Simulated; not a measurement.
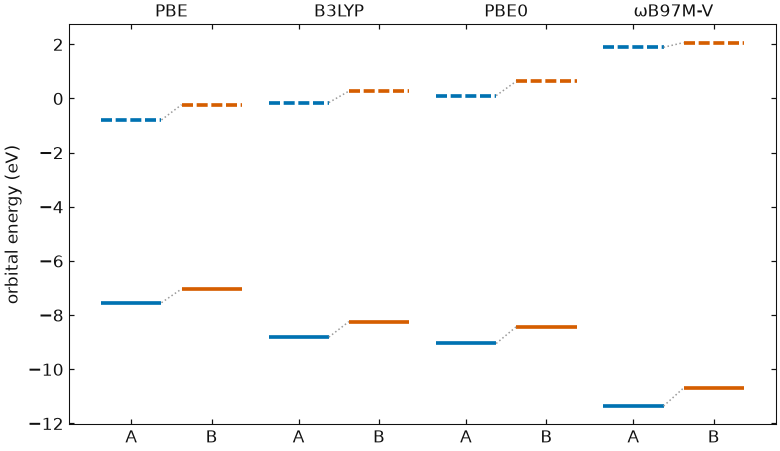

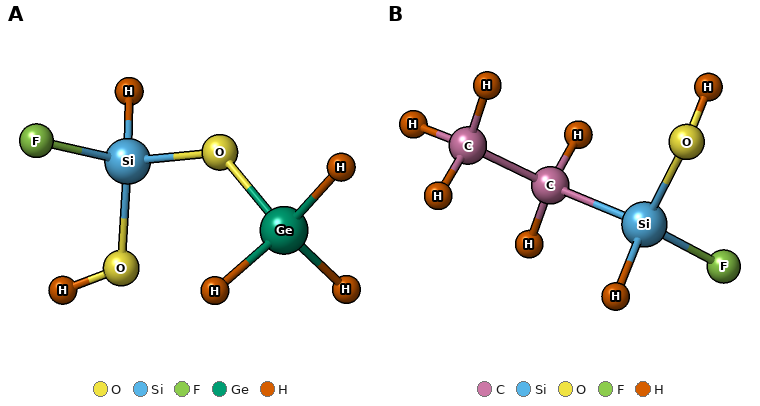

One change: A, GeSiH₅O₂F (SMILES O[Si@@H](F)[O][GeH3]), becomes B, C₂H₇FOSi (SMILES CC[Si@H](O)F). GeH₃O (bound through O) on Si is replaced by C₂H₅. HOMO (solid) and LUMO (dashed) computed in def2-TZVPP at PBE0-D4/def2-TZVP geometries, both minima by their frequencies, gas phase. Empty levels above zero depend strongly on the basis.

> What does the change do to HOMO and LUMO?

PBE: the HOMO rises by 0.51 eV, the LUMO rises by 0.56 eV, and the separation goes from 6.75 to 6.80 eV. B3LYP: the HOMO rises by 0.57 eV, the LUMO rises by 0.42 eV, and the separation goes from 8.66 to 8.51 eV. PBE0: the HOMO rises by 0.62 eV, the LUMO rises by 0.53 eV, and the separation goes from 9.15 to 9.06 eV. ωB97M-V: the HOMO rises by 0.67 eV, the LUMO rises by 0.17 eV, and the separation goes from 13.25 to 12.75 eV.

> Do the functionals agree on the effect?

They agree on the direction for both levels; the HOMO shift lies between 0.51 and 0.67 eV and the LUMO shift between 0.17 and 0.56 eV, while the separations themselves differ by up to 6.5 eV between functionals.

Known limits of this run: one conformer of each flexible molecule.
